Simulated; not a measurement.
# Geometry relaxation, with input and output: AcSe$_{2}$

- system: AcSe$_{2}$ (P-3m1, 3 atoms in the cell)
- method: DFT PBE, scalar-relativistic, plane waves, PAW, no spin polarisation

The structure was built on a prototype by a generator; it need not be a known phase. It belongs to a series of runs on one base structure; here: volume × 0.945.

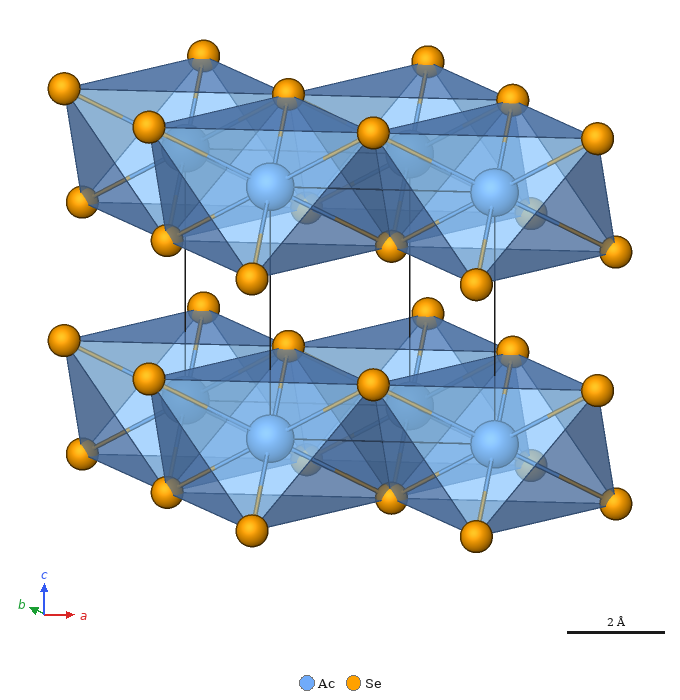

The structure as given in the input (polyhedral view of the cell of the calculation, seen at an oblique angle; polyhedra are completed across the faces of the cell).

### Input file
```yaml
crystal:
  lattice:
    - [4.6986939284, 0.0, 0.0]
    - [-2.3493469642, 4.0691883066, 0.0]
    - [0.0, 0.0, 5.3145744396]
  atoms:
    - { symbol: Ac, position: [0.0, 0.0, 0.0] }
    - { symbol: Se, position: [0.3333333333, 0.6666666667, 0.272079172] }
    - { symbol: Se, position: [0.6666666667, 0.3333333333, 0.727920828] }
basis:
  ecutwfc: 600
  ecutrho_ratio: 5
kpoints:
  mp_grid: { grid: [8, 8, 6] }
hamiltonian:
  xc: pbe
scf:
  occupations: { method: gaussian, width: 0.05 }
output:
  forces: true
  stress: true
  eigenvalues: true
relax:
  f_tol: 0.01
  max_steps: 40
  cell: { stress_tol: 0.1, fix: [volume] }
```

Hardware: 2 threads of Arm Neoverse V2, 24 GiB of memory available, shared host.

Command:
```bash
dft run input.yaml --threads 2 --pin off --max-ram 3072MiB --backend cpu --events-out ev --progress --plain --runs-dir out
```

### Log
```
Engine: dft, aarch64-unknown-linux-gnu
Pseudopotentials: kind: paw
Pseudopotential: Ac, paw, valence charge 21, recommended cutoff 590 eV (normal), Ac.paw
Pseudopotential: Se, paw, valence charge 16, recommended cutoff 420 eV (normal), Se.paw
Functional definition: PBE
  parameter kappa = 0.804
  parameter beta = 0.06672455060314922
  exchange = pbe_x(kappa = kappa, mu = beta*pi^2/3)
  correlation = pbe_c(beta = beta)
Crystal: 3 atoms, lattice volume = 101.614 Å³
Basis set: ecut = 600 eV, 3393 PW (Γ), exchange–correlation on 90×90×96 points (8 copies of the dense FFT grid, shifted against one another)
Bands: 32, of which v1, the nominal top of the filled ones, is band 27 counted from 1 (26 counted from 0)
Symmetry: 12 space group operations
Space group: P-3m1 (ITA 164), of the structure as read, at distance tolerance 4.7e-5 Å
k-points: 50 of 384
Non-local potential: Ac, projectors of the file, l = 0: 3, l = 1: 3, l = 2: 3, l = 3: 3
Non-local potential: Se, projectors of the file, l = 0: 2, l = 1: 2, l = 2: 3, l = 3: 1
PAW form: soft (Blöchl's): semilocal exchange-correlation on the pseudo side does not see the compensation charge
PAW one-centre angular grid: Ac, 590 points (default); XC on 64 Gauss nodes
PAW one-centre angular grid: Se, 590 points (default); XC on 64 Gauss nodes
Initial density: superposition of atomic densities (chi_scale 0.1, normalization cell, long waves kept (reshape's long-wave potential 0.00 eV rms))
Initial wavefunctions: pseudopotential atomic-orbital guess
Functional: x = pbe(κ = 0.804, μ = 0.2195149727645171), c = pbe(β = 0.06672455060314922)
SCF iter   1: F=—  HF=-26981.046153 eV  |F-HF|=—  |Δ(HF+E_count)|=         —  Δρ=7.77e-2  dr2=1.74e1  ethr=3.10e-3  ⟨swp⟩=12.8  Hψ=9401  notcnv=0
preconditioner: auto → Kerker (q_TF=auto, 2.448 Å⁻¹)  [metal: Δε(μ)=0.016 eV  Ē_g=5.854 eV  σ=0.050 eV  W_gap=0.18  n_scr=22 (ndim 8)  ℏωp=14.3 eV  f_vac=0.003  D(μ)=4.01/eV (n_scr^D=22)]
SCF iter   2: F=—  HF=-26977.802870 eV  |F-HF|=—  |Δ(HF+E_count)|=    3.24e0  Δρ=3.43e-2  dr2=3.75e0  ethr=3.10e-3  ⟨swp⟩=5.1  Hψ=3978  notcnv=0  defer=54
SCF iter   3: F=—  HF=-26976.754067 eV  |F-HF|=—  |Δ(HF+E_count)|=    1.05e0  Δρ=1.31e-2  dr2=5.83e-1  ethr=3.10e-3  ⟨swp⟩=6.3  Hψ=4092  notcnv=0  defer=55
SCF iter   4: F=—  HF=-26976.599133 eV  |F-HF|=—  |Δ(HF+E_count)|=   1.55e-1  Δρ=5.73e-3  dr2=1.13e-1  ethr=1.10e-3  ⟨swp⟩=4.6  Hψ=2698  notcnv=0  defer=54
SCF iter   5: F=—  HF=-26976.579524 eV  |F-HF|=—  |Δ(HF+E_count)|=   1.96e-2  Δρ=2.80e-3  dr2=1.41e-2  ethr=2.12e-4  ⟨swp⟩=4.5  Hψ=2678  notcnv=0  defer=54
SCF iter   6: F=—  HF=-26976.581677 eV  |F-HF|=—  |Δ(HF+E_count)|=   2.15e-3  Δρ=7.69e-4  dr2=1.29e-3  ethr=2.65e-5  ⟨swp⟩=2.3  Hψ=2951  notcnv=0  defer=55
SCF iter   7: F=—  HF=-26976.582451 eV  |F-HF|=—  |Δ(HF+E_count)|=   7.75e-4  Δρ=2.68e-4  dr2=1.64e-4  ethr=2.43e-6  ⟨swp⟩=2.1  Hψ=2738  notcnv=0  defer=55
SCF iter   8: F=—  HF=-26976.582513 eV  |F-HF|=—  |Δ(HF+E_count)|=   6.13e-5  Δρ=8.80e-5  dr2=2.15e-5  ethr=3.09e-7  ⟨swp⟩=2.0  Hψ=2628  notcnv=0  defer=54
SCF iter   9: F=—  HF=-26976.582543 eV  |F-HF|=—  |Δ(HF+E_count)|=   2.99e-5  Δρ=4.04e-5  dr2=3.55e-6  ethr=4.07e-8  ⟨swp⟩=2.1  Hψ=2150  notcnv=0  defer=54
SCF iter  10: F=—  HF=-26976.582547 eV  |F-HF|=—  |Δ(HF+E_count)|=   3.93e-6  Δρ=1.21e-5  dr2=2.03e-7  ethr=6.70e-9  ⟨swp⟩=2.0  Hψ=2073  notcnv=0  defer=54
SCF iter  11: F=-26976.582547 eV  HF=-26976.582547 eV  |F-HF|=2.40e-8  |Δ(HF+E_count)|=   3.14e-7  Δρ=3.63e-6  dr2=1.78e-8  ethr=1.89e-10  ⟨swp⟩=17.0  Hψ=9847  notcnv=0
SCF 1 converged in 11 iterations: F = -26976.582547 eV  dr2 = 1.78e-8
  greatest PAW one-centre occupation: 1.000 electrons in one spin orbital (limit 2), on the Se atom at site 2 (counted from 0), in its partial waves of l = 2
relax step   1: F+E_penalty+E_count = -26976.58254693 eV  Δ(F+E_penalty+E_count) = +0.000e0 eV  max|allowed force component| = 6.794e-2 eV/Å  Δτ_max = 0.0000 Å  P = +1.689 GPa  Ω = 101.614 Å³  fix = [volume]  reactions: volume +1.689 GPa  (11 SCF iters, dr2 threshold 1.00e-7 eV, accepted)
Basis set: ecut = 600 eV, 3405 PW (Γ), exchange–correlation on 90×90×96 points (8 copies of the dense FFT grid, shifted against one another)
Initial density: handed on by an earlier stage of this run
Initial wavefunctions: those handed on with the density
iter 1 solved again at ethr=2.01e-6 eV; its pass at ethr=3.10e-3 eV (dr2=1.06e-3 eV) is discarded
SCF iter   1: F=—  HF=-26976.584707 eV  |F-HF|=—  |Δ(HF+E_count)|=         —  Δρ=1.28e-3  dr2=1.11e-3  ethr=2.01e-6  ⟨swp⟩=3.0  Hψ=10179  notcnv=0
preconditioner: auto → LDOS  [metal: Δε(μ)=0.012 eV  Ē_g=11.002 eV  σ=0.050 eV  W_gap=0.13  n_scr=22 (ndim 8)  ℏωp=16.9 eV  f_vac=0.082  D(μ)=4.26/eV (n_scr^D=28)  β→1.0]
SCF iter   2: F=—  HF=-26976.584487 eV  |F-HF|=—  |Δ(HF+E_count)|=   2.20e-4  Δρ=7.07e-4  dr2=6.70e-4  ethr=2.01e-6  ⟨swp⟩=2.0  Hψ=2839  notcnv=0
SCF iter   3: F=—  HF=-26976.584276 eV  |F-HF|=—  |Δ(HF+E_count)|=   2.11e-4  Δρ=8.23e-5  dr2=8.54e-6  ethr=1.26e-6  ⟨swp⟩=2.0  Hψ=1984  notcnv=0
SCF iter   4: F=—  HF=-26976.584309 eV  |F-HF|=—  |Δ(HF+E_count)|=   3.29e-5  Δρ=2.75e-5  dr2=1.27e-6  ethr=1.61e-8  ⟨swp⟩=2.1  Hψ=2173  notcnv=0
SCF iter   5: F=-26976.584309 eV  HF=-26976.584309 eV  |F-HF|=2.72e-8  |Δ(HF+E_count)|=   2.13e-7  Δρ=6.26e-6  dr2=4.05e-8  ethr=5.44e-10  ⟨swp⟩=8.1  Hψ=7997  notcnv=0
SCF 2 converged in 5 iterations: F = -26976.584309 eV  dr2 = 4.05e-8
relax step   2: F+E_penalty+E_count = -26976.58430883 eV  Δ(F+E_penalty+E_count) = -1.762e-3 eV  max|allowed force component| = 2.238e-2 eV/Å  Δτ_max = 0.0162 Å  P = +1.324 GPa  Ω = 101.614 Å³  energy of the carried Pulay correction = +1.048e-18 eV  fix = [volume]  reactions: volume +1.324 GPa  (5 SCF iters, dr2 threshold 2.89e-7 eV, accepted)
iter 1 solved again at ethr=3.22e-7 eV; its pass at ethr=3.10e-3 eV (dr2=1.71e-4 eV) is discarded
SCF iter   1: F=—  HF=-26976.584676 eV  |F-HF|=—  |Δ(HF+E_count)|=         —  Δρ=4.09e-4  dr2=1.73e-4  ethr=3.22e-7  ⟨swp⟩=3.0  Hψ=11138  notcnv=0
preconditioner: auto → LDOS  [metal: Δε(μ)=0.014 eV  Ē_g=10.999 eV  σ=0.050 eV  W_gap=0.15  n_scr=22 (ndim 8)  ℏωp=16.9 eV  f_vac=0.081  D(μ)=4.24/eV (n_scr^D=28)  β→1.0]
SCF iter   2: F=—  HF=-26976.584656 eV  |F-HF|=—  |Δ(HF+E_count)|=   1.93e-5  Δρ=2.71e-4  dr2=1.17e-4  ethr=3.22e-7  ⟨swp⟩=2.0  Hψ=2700  notcnv=0
SCF iter   3: F=—  HF=-26976.584622 eV  |F-HF|=—  |Δ(HF+E_count)|=   3.40e-5  Δρ=2.74e-5  dr2=7.77e-7  ethr=2.22e-7  ⟨swp⟩=2.0  Hψ=1980  notcnv=0
SCF iter   4: F=—  HF=-26976.584652 eV  |F-HF|=—  |Δ(HF+E_count)|=   3.02e-5  Δρ=6.50e-6  dr2=2.96e-8  ethr=5.91e-11  ⟨swp⟩=6.6  Hψ=8824  notcnv=0
SCF iter   5: F=-26976.584653 eV  HF=-26976.584653 eV  |F-HF|=1.75e-10  |Δ(HF+E_count)|=   2.73e-8  Δρ=1.18e-6  dr2=1.35e-9  ethr=5.59e-11  ⟨swp⟩=3.0  Hψ=6096  notcnv=0
SCF 3 converged in 5 iterations: F = -26976.584653 eV  dr2 = 1.35e-9
relax step   3: F+E_penalty+E_count = -26976.58465250 eV  Δ(F+E_penalty+E_count) = -3.437e-4 eV  max|allowed force component| = 8.305e-3 eV/Å  Δτ_max = 0.0041 Å  P = +1.318 GPa  Ω = 101.614 Å³  energy of the carried Pulay correction = -2.619e-19 eV  fix = [volume]  reactions: volume +1.318 GPa  (5 SCF iters, dr2 threshold 3.13e-8 eV, accepted)
Initial wavefunctions: pseudopotential atomic-orbital guess (no wavefunctions were taken with the density)
iter 1 solved again at ethr=7.23e-8 eV; its pass at ethr=3.10e-3 eV (dr2=3.83e-5 eV) is discarded
SCF iter   1: F=—  HF=-26976.584512 eV  |F-HF|=—  |Δ(HF+E_count)|=         —  Δρ=5.34e-5  dr2=3.61e-8  ethr=7.23e-8  ⟨swp⟩=4.1  Hψ=14049  notcnv=0
SCF iter   2: F=—  HF=-26976.584654 eV  |F-HF|=—  |Δ(HF+E_count)|=   1.41e-4  Δρ=9.21e-7  dr2=1.43e-9  ethr=6.81e-11  ⟨swp⟩=2.9  Hψ=3260  notcnv=0
SCF iter   3: F=—  HF=-26976.584654 eV  |F-HF|=—  |Δ(HF+E_count)|=  5.24e-10  Δρ=3.03e-7  dr2=9.05e-11  ethr=1.00e-12  ⟨swp⟩=10.2  Hψ=9545  notcnv=0
SCF iter   4: F=-26976.584654 eV  HF=-26976.584654 eV  |F-HF|=7.28e-11  |Δ(HF+E_count)|=  3.64e-11  Δρ=1.61e-7  dr2=5.76e-11  ethr=1.00e-12  ⟨swp⟩=4.2  Hψ=5549  notcnv=0
SCF 4 converged in 4 iterations: F = -26976.584654 eV  dr2 = 5.76e-11
relax step   4: F+E_penalty+E_count = -26976.58465364 eV  Δ(F+E_penalty+E_count) = -1.139e-6 eV  max|allowed force component| = 8.284e-3 eV/Å  Δτ_max = 0.0000 Å  P = +1.318 GPa  Ω = 101.614 Å³  fix = [volume]  reactions: volume +1.318 GPa  stress off target by 4.94e-2 GPa on what of the cell is left free  SCF on the basis re-selected at this cell (its energy is not comparable with the rows above)  (4 SCF iters)
```

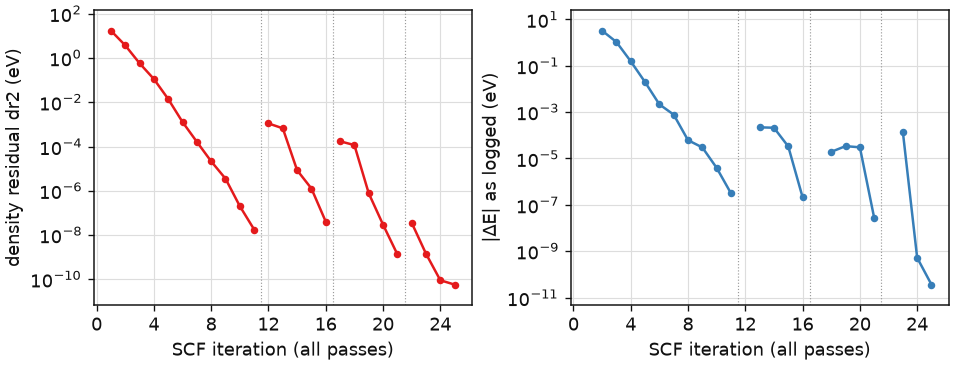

Convergence of the self-consistent field: density residual dr2 and size of the energy change against the SCF iteration. The dotted lines part the SCF passes of the relaxation: geometry steps, rejected trials and re-solves on a re-selected basis. The passes take 11, 5, 5 and 4 iterations.

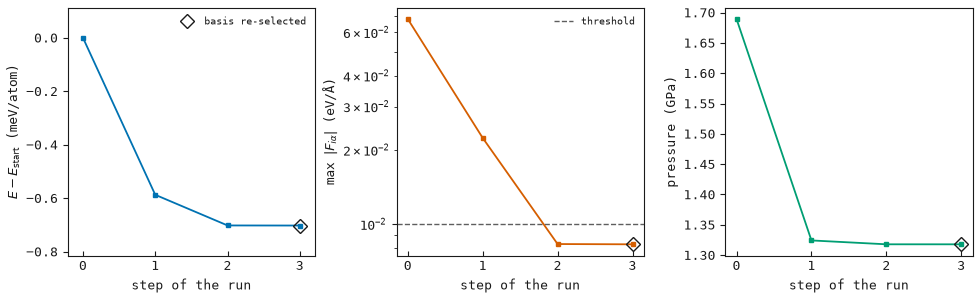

Progress of the relaxation, step by step (the first geometry is step 0 here and step 1 in the log).

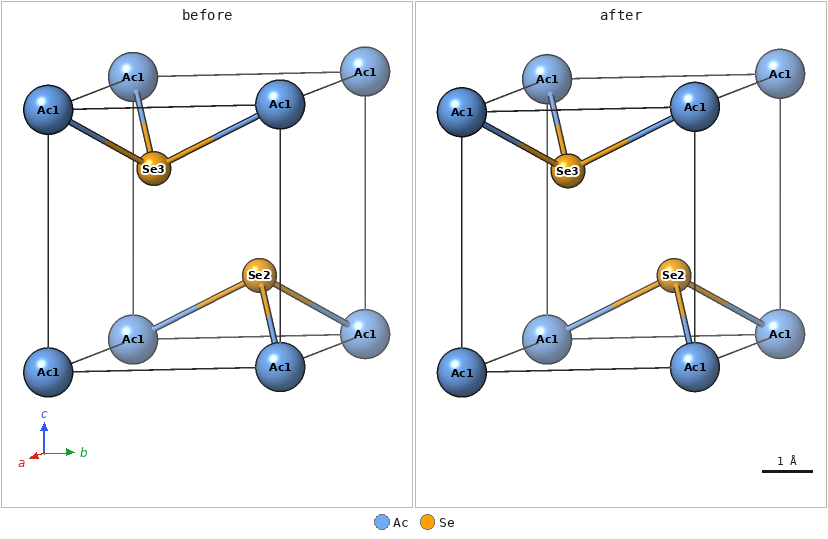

Before (left) and after (right) the relaxation, at one scale (ball-and-stick view of the cell of the calculation, seen slightly off an axis). The largest moves relative to the cell, 0.012 Å, are those of Se2 and Se3. Ac stays in place. The drawn cell changes at constant volume: a = b 4.699 → 4.719 Å (+0.4 %), c 5.315 → 5.269 Å (−0.9 %). Distances before and after: Ac1–Se2 3.074 → 3.084 Å. The space group stays P-3m1 (No. 164). Over 2 geometry steps the energy falls by 0.7 meV per atom. Largest force component: 0.068 eV/Å at the start, 0.0083 eV/Å at the end. Pressure: 1.69 GPa at the start and 1.32 GPa at the end. A last SCF at the same geometry on a re-selected plane-wave basis shifts the energy by next to nothing (0.0 meV per atom). (Atoms are counted from 1 in the order of the input.)

```
basis re-selected at this cell: Δ(F+E_penalty+E_count) = -1.139e-6 eV, ΔP = -0.000 GPa vs the last step (what re-selecting the basis moved, of the pressure what is left beyond the Pulay correction that the steps carried, after the strain that the cell walked since its last selection, with what the two solves' SCF thresholds leave and, on support functions, any second-order correction that the steps lacked; it is no measure of the basis error at this ecutwfc). This SCF's stress stands 4.94e-2 GPa from its target on what of the cell is left free (relax.cell.stress_tol is 1.00e-1 GPa) and its largest allowed force component is 8.28e-3 eV/Å (relax.f_tol is 1.00e-2 eV/Å): within both
SCF converged after 4 iterations
Free energy (F): -26976.584654 eV
Harris-Foulkes:  -26976.584654 eV  (|F-HF|=7.28e-11)
Internal energy: -26976.579351 eV  (E = F + TS)
E sigma→0 (E₀):  -26976.582003 eV
Entropy (-TS):   -0.005302 eV (-1.767 meV/atom)
Fermi energy:    7.991854 eV
--- Per-component energies (eV) ---
  E_band       = -1445.835975
  E_kinetic    = 634.406961
  E_local      = -8662.651093  (includes V_loc(G=0)·N_el)
  E_nonlocal   = -561.083464
  E_hartree    = 3780.562187
  E_xc         = -826.793492
  E_vxc        = -419.279919  (∫ρ·V_xc dr)
  E_paw        = -15473.123400  (= ΣΔE_a)
  E_vpaw       = 1.646174  (= ΣTr[D̂ρ^β])
  E_aug_tail   = 0.000594  (compensation charges beyond the density's cutoff)
  E_ewald      = -5867.897644
  E_smearing   = -0.005302  (= −TS)
  E_closure    = -0.000000  (closes the sum)
  Σ components = -26976.584654   (vs F -26976.584654, Δ=0.00e0)
--- Forces (eV/Å), atoms counted from 1 ---
  atom   1  Ac     0.00000000     0.00000000     0.00000000
  atom   2  Se     0.00000000    -0.00000000    -0.00828376
  atom   3  Se     0.00000000     0.00000000     0.00828376
  max |Σ_I F_I| component: 3.47e-18 eV/Å
--- Stress (GPa, compression-positive) ---
        1.342539      -0.000000      -0.000000
        0.000000       1.342539       0.000000
       -0.000000       0.000000       1.268403
  P = ⅓ Tr σ = 1.3178 GPa (13.178 kbar)
--- Band table (eV; the first three rows and the last of 50) ---
  k-point 0: bands = ["-65.3401", "-65.3209", "-65.3209", "-65.2857", "-65.2857", "-38.2509", "-38.2506", "-38.2382", "-38.2382", "-38.2375", "-38.2375", "-38.1952", "-38.1952", "-38.1952", "-38.1952", "-26.1244", "-6.2319", "-5.8180", "-5.8180", "-3.8970", "-2.4376", "5.3188", "5.7749", "5.7749", "7.8530", "7.8530", "8.4448", "11.0378", "11.7820", "11.7820", "12.4135", "13.2232"]
  k-point 1: bands = ["-65.3401", "-65.3209", "-65.3209", "-65.2857", "-65.2857", "-38.2509", "-38.2506", "-38.2381", "-38.2381", "-38.2375", "-38.2375", "-38.1952", "-38.1952", "-38.1952", "-38.1952", "-26.1243", "-6.2651", "-5.8168", "-5.8168", "-3.7940", "-2.5227", "5.4518", "5.8410", "5.8410", "7.6995", "7.6995", "8.0191", "11.3313", "11.5965", "11.5965", "12.6814", "13.6523"]
  k-point 2: bands = ["-65.3401", "-65.3209", "-65.3209", "-65.2857", "-65.2857", "-38.2508", "-38.2506", "-38.2381", "-38.2381", "-38.2376", "-38.2376", "-38.1952", "-38.1952", "-38.1952", "-38.1952", "-26.1240", "-6.3276", "-5.8146", "-5.8146", "-3.5382", "-2.7464", "5.8352", "6.0045", "6.0045", "7.2179", "7.3784", "7.3784", "11.2823", "11.2823", "11.8506", "13.4163", "14.2311"]
  k-point 49: bands = ["-65.3400", "-65.3209", "-65.3209", "-65.2857", "-65.2857", "-38.2507", "-38.2507", "-38.2380", "-38.2378", "-38.2378", "-38.2376", "-38.1953", "-38.1952", "-38.1952", "-38.1951", "-26.1136", "-6.3748", "-6.1676", "-6.0146", "-3.0892", "-2.7365", "5.5912", "5.8470", "6.6261", "6.6593", "7.7459", "7.7931", "12.3825", "12.6731", "12.7344", "13.2115", "13.8757"]
--- Relaxed structure (3 steps of the walk, 3 accepted, 1 SCFs on fresh bases) ---
  F+E_penalty+E_count = -26976.58465364 eV   max|allowed force component| = 8.284e-3 eV/Å   (the final SCF, on the basis selected at the relaxed cell)
  cell:  # Å, volume = 101.6140 Å³
    - [4.719072913000005, -2.583596206206906e-49, -1.501843543631161e-18]
    - [-2.3595364565000025, 4.086837024969036, 7.509217718155799e-19]
    - [-1.6986974318585659e-18, -8.77373457623718e-34, 5.268772318067569]
  atoms:
    - { symbol: Ac, position: [1.2808944715113836e-35, 3.627645528972064e-101, -5.795634610449096e-70] }
    - { symbol: Se, position: [0.3333333333333333, 0.6666666666666666, 0.27435588010235107] }
    - { symbol: Se, position: [0.6666666666666666, 0.3333333333333333, 0.725644119897649] }
```

### Trajectory as extended XYZ (Å, eV, eV/Å), 4 frames, from step=1 to step=4
```
3
Lattice="4.6987 0.0000 0.0000 -2.3493 4.0692 0.0000 0.0000 0.0000 5.3146" Properties=species:S:1:pos:R:3:forces:R:3 step=1 energy=-26976.58255 pressure_GPa=1.69
Ac    0.0000    0.0000    0.0000    0.0000   0.0000   0.0000
Se    0.0000    2.7128    1.4460    0.0000   0.0000   0.0679
Se    2.3493    1.3564    3.8686    0.0000   0.0000  -0.0679
3
Lattice="4.7118 0.0000 0.0000 -2.3559 4.0806 0.0000 0.0000 0.0000 5.2849" Properties=species:S:1:pos:R:3:forces:R:3 step=2 energy=-26976.58431 pressure_GPa=1.32
Ac    0.0000    0.0000    0.0000    0.0000   0.0000   0.0000
Se    0.0000    2.7204    1.4541    0.0000   0.0000  -0.0224
Se    2.3559    1.3602    3.8309    0.0000   0.0000   0.0224
3
Lattice="4.7191 0.0000 0.0000 -2.3595 4.0868 0.0000 0.0000 0.0000 5.2688" Properties=species:S:1:pos:R:3:forces:R:3 step=3 energy=-26976.58465 pressure_GPa=1.32
Ac    0.0000    0.0000    0.0000    0.0000   0.0000   0.0000
Se    0.0000    2.7246    1.4455    0.0000   0.0000  -0.0083
Se    2.3595    1.3623    3.8233    0.0000   0.0000   0.0083
3
Lattice="4.7191 0.0000 0.0000 -2.3595 4.0868 0.0000 0.0000 0.0000 5.2688" Properties=species:S:1:pos:R:3:forces:R:3 step=4 energy=-26976.58465 pressure_GPa=1.32
Ac    0.0000    0.0000    0.0000    0.0000   0.0000   0.0000
Se    0.0000    2.7246    1.4455    0.0000   0.0000  -0.0083
Se    2.3595    1.3623    3.8233    0.0000   0.0000   0.0083
```

### Summary

```tsv
quantity	value
outcome	converged
space group (tolerance 0.01 Å)	P-3m1 (164)
electrons treated	53
free energy	−26976.5847 eV
Fermi energy	7.992 eV
gap on the k-point mesh	none (metallic)
pressure	1.32 GPa
final volume	101.61 Å³
largest force (length of the vector) at the end	0.008 eV/Å
final cell	a = 4.719 Å, b = 4.719 Å, c = 5.269 Å, α = 90.00°, β = 90.00°, γ = 120.00°
wall time	33 s (CPU time 65 s)
peak memory	0.72 GiB
```

### Notes

Spin–orbit coupling is left out, which matters for Ac.
